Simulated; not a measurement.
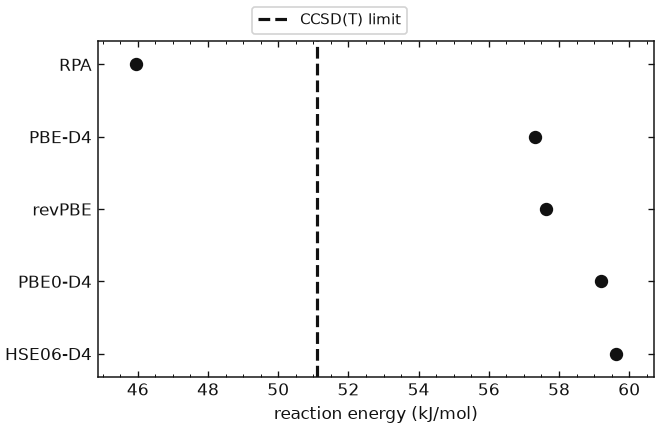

Electronic reaction energy of GaSiH₅S ([SiH3][GaH][SH]) + NH₃ (N) → GaSiNH₆ ([NH2][GaH][SiH3]) + H₂S (S) (SMILES in brackets) at several levels (functionals in def2-TZVPP unless a basis is named), isolated molecules at PBE0-D4 triple-zeta geometries, minima by their frequencies, no zero-point or thermal terms. The line is frozen-core CCSD(T) at the basis limit (MP2 extrapolated from triple and quadruple zeta, plus CCSD(T) less MP2 in a smaller set). RPA holds a correlation term that converges slowly with the basis, so part of the distance to the limit is basis error. No dispersion term is added to revPBE.

> What do zero-point energy and temperature add?

Zero-point change −8.7 kJ/mol; at 298.15 K and 1 bar the CCSD(T) limit plus thermal terms gives an enthalpy of reaction of 42.3 and a free energy of 41.5 kJ/mol (harmonic PBE0-D4 modes, ideal gas).

> Give the values.

| level | kJ/mol | less CCSD(T) limit |
| --- | --- | --- |
| RPA | 46.0 | −5.2 |
| PBE-D4 | 57.3 | 6.2 |
| revPBE | 57.6 | 6.5 |
| PBE0-D4 | 59.2 | 8.1 |
| HSE06-D4 | 59.6 | 8.5 |
| CCSD(T) limit | 51.1 | 0.0 |

Note: no scalar relativity up to krypton; outer-core shells are correlated without core-valence functions, which makes the correlated values less sure.
